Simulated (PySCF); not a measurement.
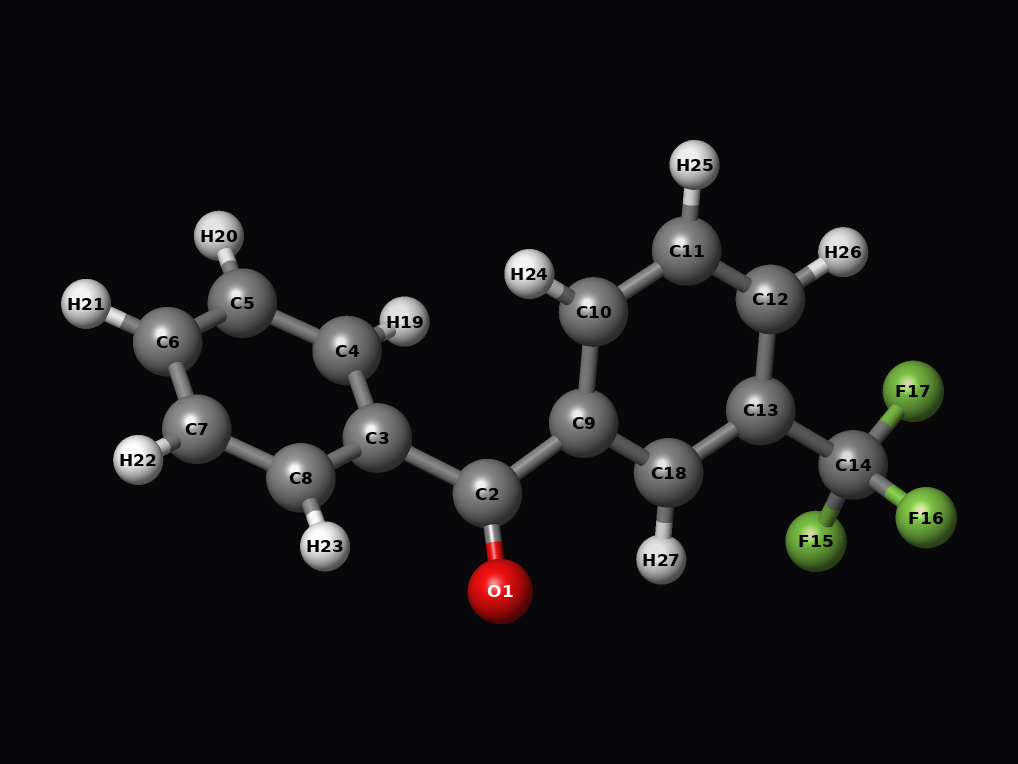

The computed structure is the end point of a GFN2-xTB optimisation. No frequency run is at hand to confirm it as a minimum. Properties computed with delta-SCF UKS SCAN, pcX-2 on the ionised atom, pcseg-1 elsewhere, spin-free X2C (atomic blocks) (PySCF 2.14.0).

Give the core-electron binding energies (to vacuum) of O1 1s, C4 1s, F15 1s.

```csv
atom,level,binding energy (eV)
O1,1s,536.9
C4,1s,290.5
F15,1s,693.7
```

Run time: the PySCF run behind this (27 atoms in its input) took 4.1 min of wall time on one thread of Arm Neoverse N1, with a peak memory of 0.69 GiB. The host was shared with other jobs, which can slow a run.
